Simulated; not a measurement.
# Atomic motion in the optical modes of WSeS

A single layer of WSeS with a hexagonal cell, 3.2 Å from its lowest to its highest nuclei. Drawn are three of the zone-centre modes. The arrows give direction and relative size of each atom's displacement. Modes computed with PBEsol by linear response (a plane-wave cutoff of 420 eV and 12 × 12 × 1 k-points).

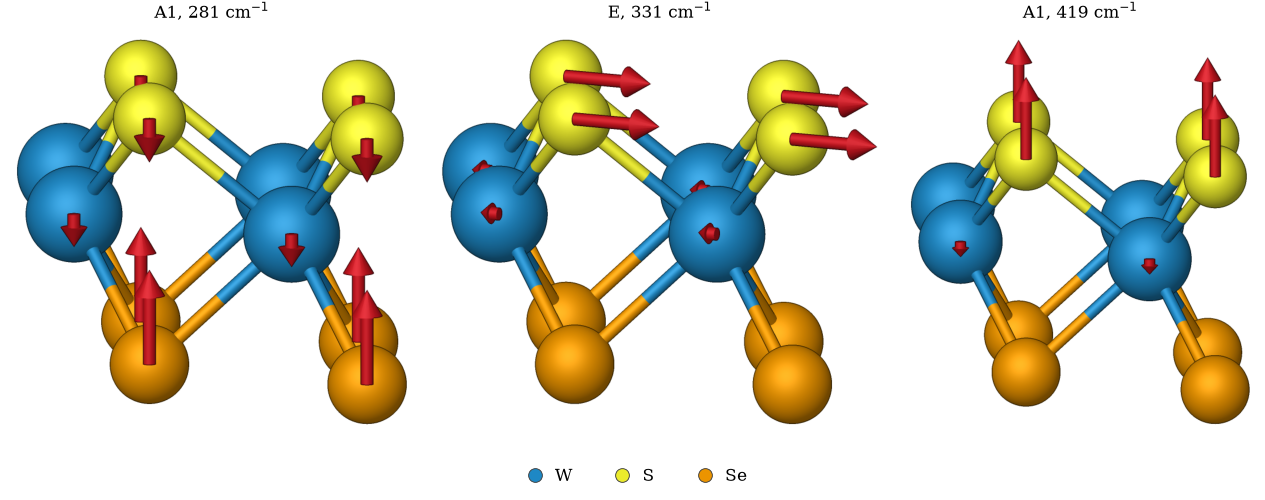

The A1 mode at 281 cm⁻¹: Se has 73 % of the kinetic energy. It is seen in Raman scattering. The E mode at 331 cm⁻¹ is twofold, so the motion can also point elsewhere; in it S has 76 % of the kinetic energy. It is active in infrared absorption and Raman scattering. The A1 mode at 419 cm⁻¹: S has 83 % of the kinetic energy.

The run (DFPT phonons and Raman tensors, PBEsol, WSeS, 3 atoms, k-mesh 12×12×1, cutoff 420 eV) took 8.1 min on 8 threads of Arm Neoverse V1, shared host.
